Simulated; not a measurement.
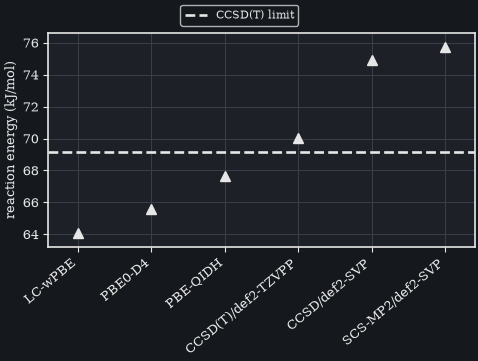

Electronic reaction energy of CH₆AlClOSi ([CH3][Al]([Cl])[O][SiH3]) + NH₃ (N) → CH₅AlClN ([CH3][Al]([NH2])[Cl]) + SiH₄O (O[SiH3]) (SMILES in brackets) at several levels (functionals in def2-TZVPP unless a basis is named), isolated molecules at PBE0-D4 triple-zeta geometries, minima by their frequencies, no zero-point or thermal terms. The line is frozen-core CCSD(T) at the basis limit (MP2 extrapolated from triple and quadruple zeta, plus CCSD(T) less MP2 in a smaller set). PBE-QIDH holds a correlation term that converges slowly with the basis, so part of the distance to the limit is basis error. No dispersion term is added to LC-wPBE and PBE-QIDH. The distance of CCSD(T)/def2-TZVPP, CCSD/def2-SVP and SCS-MP2/def2-SVP to the limit includes basis error.

> Which level comes closest to the line (CCSD(T) limit), and which misses most?

Closest CCSD(T)/def2-TZVPP (70.0 kJ/mol), against 69.2 kJ/mol; farthest SCS-MP2/def2-SVP (75.7 kJ/mol).

> Give the values.

```tsv
level	kJ/mol	less CCSD(T) limit
LC-wPBE	64.1	−5.1
PBE0-D4	65.6	−3.6
PBE-QIDH	67.7	−1.5
CCSD(T)/def2-TZVPP	70.0	0.8
CCSD/def2-SVP	74.9	5.7
SCS-MP2/def2-SVP	75.7	6.5
CCSD(T) limit	69.2	0.0
```

Note: one conformer of each flexible molecule.
